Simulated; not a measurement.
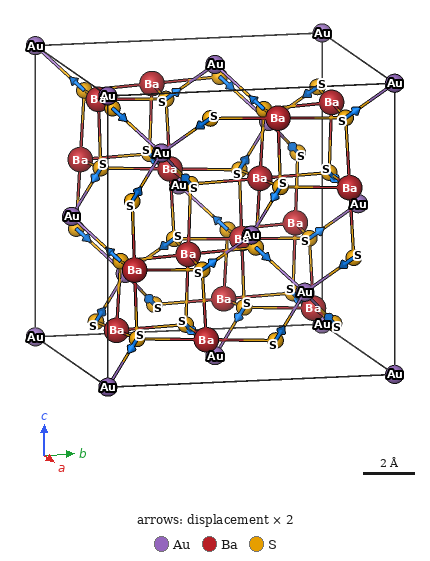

This is a relaxation of solid Ba₂AuS₄ (a generated structure, set up in Fd-3m). The starting structure is drawn; blue arrows show the displacements (the part carried along by the change of the cell is left out), 2 times their true length.

Style: ball-and-stick. Shown: the conventional cell (4 times the calculation's cell), slightly off an axis. Lengths and directions refer to the drawn axes.

The start is a swapped structure.

Computed with DFT, PAW plane waves, r2SCAN. Settings: plane-wave cutoff 500 eV; k-point mesh 5 × 5 × 5; occupations fermi dirac; smearing width 0.1 eV; no spin polarisation; cell and atoms relaxed; at most 60 steps.

Describe the change and its energy.

Answer. Over 6 accepted moves (7 points after the start) the energy falls by 523 meV per atom. The largest force component goes from 1.9 to 0.0011 eV/Å. The pressure goes from 10.04 to 0.01 GPa. At 1 point the geometry stayed and the basis and grid were re-selected for the new cell (energy shift of 0.3 meV per atom at most each time). The largest moves relative to the cell, 0.44 Å, are those of S atoms. Ba and Au stay in place. The volume changes by +10.0 %, with a = b = c 11.654 → 12.031 Å (+3.2 %). Among the contacts that change: Au–S 2.751 → 2.402 Å, Ba–S 2.788 → 3.129 Å. Bond angles that change, for instance: S–Ba–S 95.5° → 85.8°, S–Ba–S 84.5° → 94.2°, Ba–S–Ba 95.3° → 85.6°. The space group stays Fd-3m (No. 227).

Timing: the run behind this (14 atoms in its input) took 6 min of wall time on 2 threads of Arm Neoverse V1, with a peak memory of 2 GiB. Launch command: `dft run input.yaml --threads 2 --pin off --max-ram 2560MiB --backend cpu --events-out ev --progress --plain --runs-dir out`. The host was shared, so the time is rough. The program was a development build.
